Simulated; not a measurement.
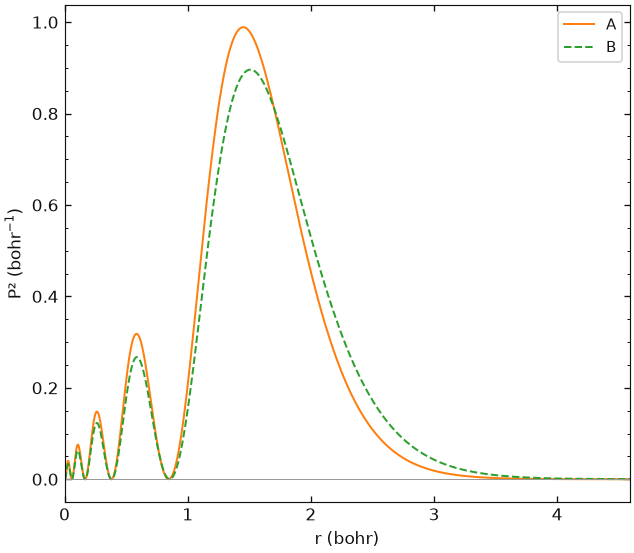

Two charge states of americium were computed: Am⁵⁺ in [Rn] 5f4 (open shells shared over both j by 2j + 1); Am⁸⁺ in [Xe] 4f14 5d10 5f3 6s2 6p4 (open shells shared over both j by 2j + 1). Theory: Dirac Kohn-Sham, PBE, spin-unpolarised, spherical densities, finite nucleus (computed with the in-house radial solver).

The plot shows P² of the 6p3/2 orbital in both runs (large components where relativistic).

Which curve belongs to which run?

Answer. A is Am⁸⁺ in [Xe] 4f14 5d10 5f3 6s2 6p4 (open shells shared over both j by 2j + 1) (⟨r⟩ = 1.53 bohr, eigenvalue −116.1 eV); B is Am⁵⁺ in [Rn] 5f4 (open shells shared over both j by 2j + 1) (⟨r⟩ = 1.64 bohr, eigenvalue −72.9 eV). Fewer electrons screen less, so the orbital shrinks.

Cost: of two timed runs behind this, the shorter took 0.17 s of wall time and the longer 0.18 s, on one thread (processor not recorded).
